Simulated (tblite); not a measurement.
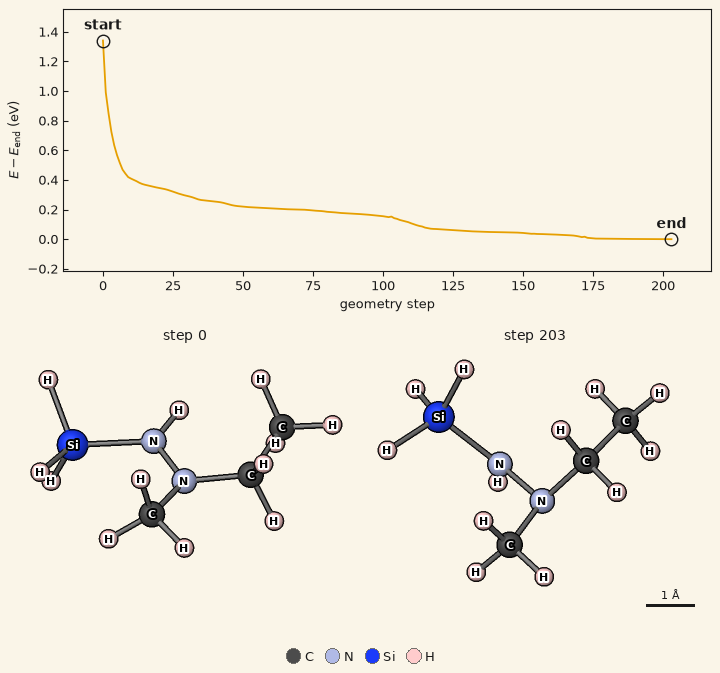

First and last geometry of a relaxation of C₃H₁₂N₂Si, with the history of the run. The picture is a ball-and-stick view, seen from a free direction.

Theory: GFN2-xTB geometry optimisation, gas phase (tblite). 

Q: Read the history and describe the run.

A: It converged. After 203 geometry steps the energy has fallen by 1.341 eV. An H atom moves most after the best rigid fit: 2.68 Å. By element the largest moves are H 2.68 Å, C 0.83 Å, Si 0.79 Å, N 0.58 Å. Near-neighbour distances that change, for instance: N–N 1.324 → 1.414 Å, C–H 1.141 → 1.099 Å, C–H 1.126 → 1.086 Å, H–Si 1.489 → 1.460 Å. Among the angles between lasting bonds that change: C–N–N 121.4° → 111.2°, N–N–H 119.2° → 109.3°, C–N–N 121.1° → 112.2°. Among other motions, groups turn about N–Si by about 20°.
